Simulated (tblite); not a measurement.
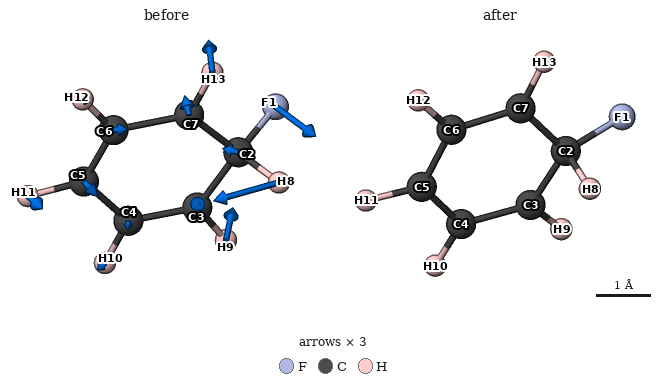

The structure of C6H6F (charge +1) before (left) and after (right) a relaxation, at one scale. The blue arrows give the displacements, 3 times their true length.

A ball-and-stick model, seen from a free direction.

All numbers below come from tblite 0.8.0, GFN2-xTB geometry optimisation, gas phase. 

Question: Summarise the run.

Answer: The atom that moves furthest after the best rigid fit is H8 (0.44 Å). Largest moves by element: H 0.44 Å, F 0.40 Å, C 0.15 Å. Some distances before and after: C5–C6 1.317 → 1.401 Å, C6–C7 1.445 → 1.370 Å, C3–C4 1.314 → 1.370 Å, C4–C5 1.455 → 1.401 Å. Among the angles between lasting bonds that change: C3–C2–C7 108.1° → 117.7°, C7–C2–H8 106.9° → 98.3°, C3–C2–H8 105.8° → 98.3°. Among other motions, torsion angles change about C2–C3 by about 25°, C2–C7 by about 25°. The energy falls by 0.720 eV in 42 geometry steps. The run took 0.21 s on 1 thread of Arm Neoverse V1, with other jobs on the host.
